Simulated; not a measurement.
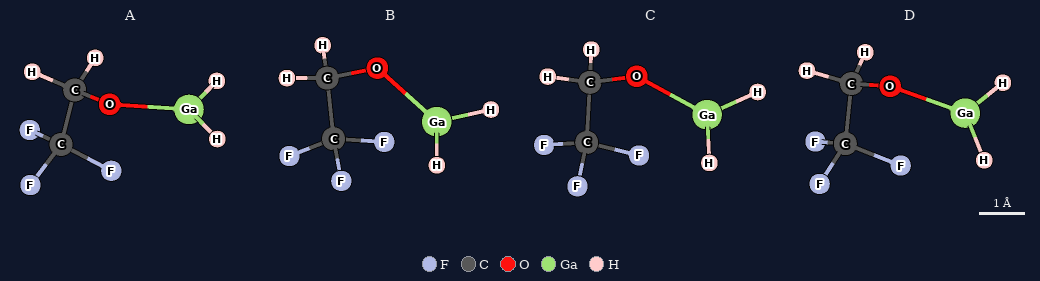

4 geometries from one relaxation of C2H4F3GaO, in shuffled order. Style: ball-and-stick. Shown at a tilt.

The start comes from GFN2-xTB.

Theory: RKS PBE0-D4/def2-TZVP. Set-up: force threshold 0.005 eV/Å; at most 150 steps.

Question: Put them in the order of the run, from the start to the converged end.

Answer: B, C, D, A. They are steps 0, 5, 9, 20, at +0.420 eV, +0.192 eV, +0.056 eV relative to the last. The atom that moves furthest after the best rigid fit is an F atom (1.22 Å). By element the largest moves are F 1.22 Å, H 1.12 Å, O 0.93 Å, Ga 0.44 Å, C 0.33 Å. Some distances before and after: F–Ga 2.590 → 4.126 Å, C–Ga 2.787 → 3.501 Å, F–Ga 2.548 → 3.158 Å, C–F 1.357 → 1.333 Å. Bond angles that change, for instance: H–Ga–H 124.1° → 131.9°, F–C–C 116.2° → 110.8°, O–Ga–H 117.6° → 112.9°. Among other motions, groups turn about C–O by about 85°, Ga–O by about 80°. After 19 accepted moves (20 points after the start) the energy has fallen by 0.420 eV. The largest force component goes from 0.63 to 0.0024 eV/Å. The line search rejected the trial step at point 12 of the run, counted from 0.

Time and hardware: a run of the PBE0-D4/def2-TZVP relaxation behind this (11 atoms in its input) took 2 min on 4 threads of Arm Neoverse V2. The command was `dft run in.yaml --threads 4 --pin off --events-out ev --progress --plain --max-ram 11315MiB`. The host was shared with other jobs. The program was a development build.
